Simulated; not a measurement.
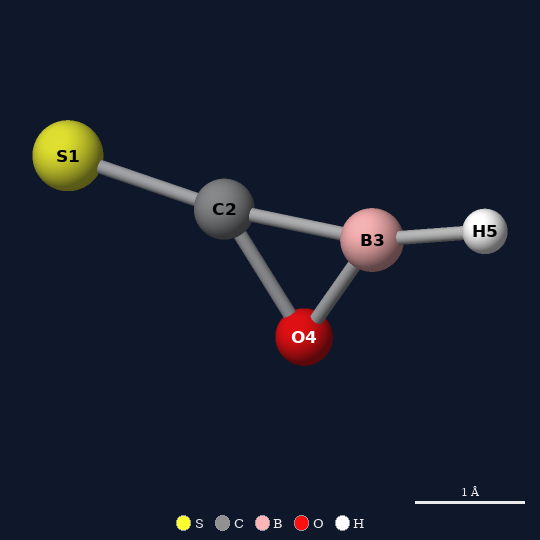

Atoms carry their numbers in the input. The geometry was computed by an optimisation with PBE0-D4/def2-TZVP. No frequency run is at hand to confirm it as a minimum.

List the bonds and their lengths.

```
 bond  length (Å)
S1–C2       1.582
C2–B3       1.481
C2–O4       1.425
B3–O4       1.361
B3–H5       1.181
```

The PBE0-D4/def2-TZVP run behind this (5 atoms in its input) took 20 s of wall time on 2 threads of Arm Neoverse V1. The host was shared, so the time is rough. The program was a development build.
